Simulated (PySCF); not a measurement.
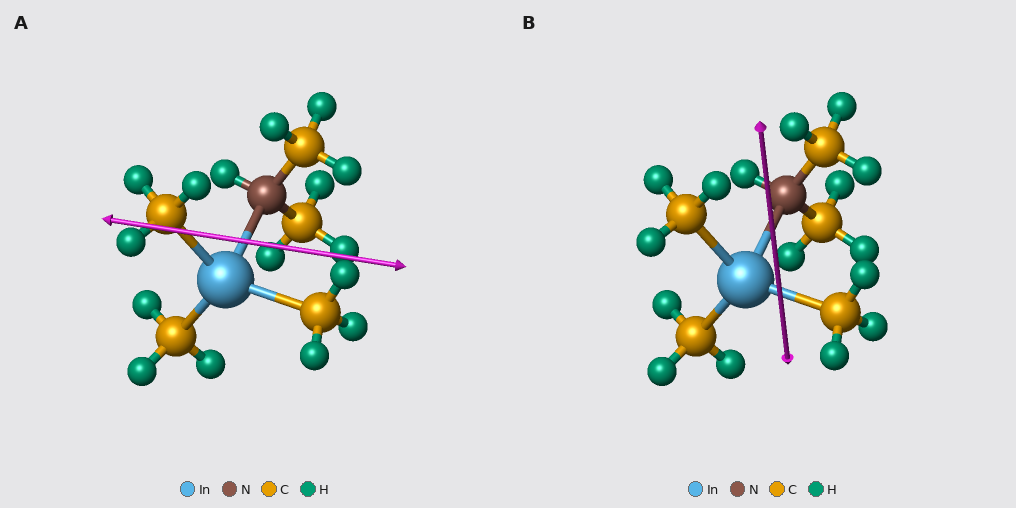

The double arrows show the directions of two transition dipoles from the ground state (lengths mean nothing). The geometry was computed by an optimisation with PBE0-D3(BJ)/def2-SVP. No frequency run is at hand to confirm it as a minimum. Properties computed with TDDFT PBE0/def2-SVPD, vertical, gas phase, core orbitals frozen in the response, core potentials on In (PySCF 2.14.0).

**One belongs to singlet state 1 and one to singlet state 4. Which is which?**

A: state 4, 6.02 eV (206 nm), oscillator strength 0.022, mainly HOMO−1 → LUMO+1 (weight 0.93).
B: state 1, 5.50 eV (225 nm), oscillator strength 0.058, mainly HOMO → LUMO (weight 0.97).

Time and hardware: the TDDFT PBE0/def2-SVPD run behind this (23 atoms in its input) needed 5.6 min (wall time) on one thread of Intel Xeon at 2.5 GHz, with a peak memory of 1.3 GiB. The host was shared with other jobs, which can slow a run.
